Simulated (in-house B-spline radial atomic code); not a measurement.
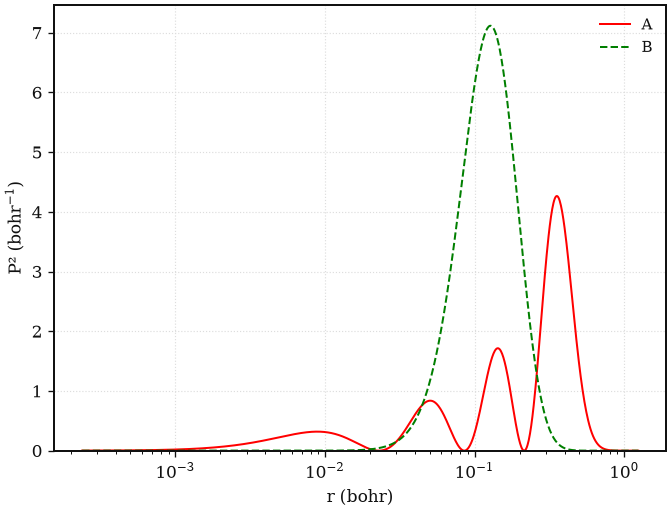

The Po⁵⁵⁺ ion; electrons: [Ar] 3d10 4s1 (high spin). Method: non-relativistic TPSSh, spin-polarised, spherical density, exact exchange averaged over the configuration, point nucleus, basis-set limit; computed with an in-house B-spline radial code.

The plot shows the radial probability densities P² of 4s up and 3d up.

Q: Which curve belongs to which orbital?

Answer: A is 4s up; B is 3d up. 3d up: outer maximum at 0.128 bohr, ⟨r⟩ = 0.152 bohr, 0 nodes, eigenvalue −5661 eV; 4s up: outer maximum at 0.355 bohr, ⟨r⟩ = 0.354 bohr, 3 nodes, eigenvalue −3225 eV.

Run time: the calculation behind this took 0.48 s on one thread (processor not recorded).
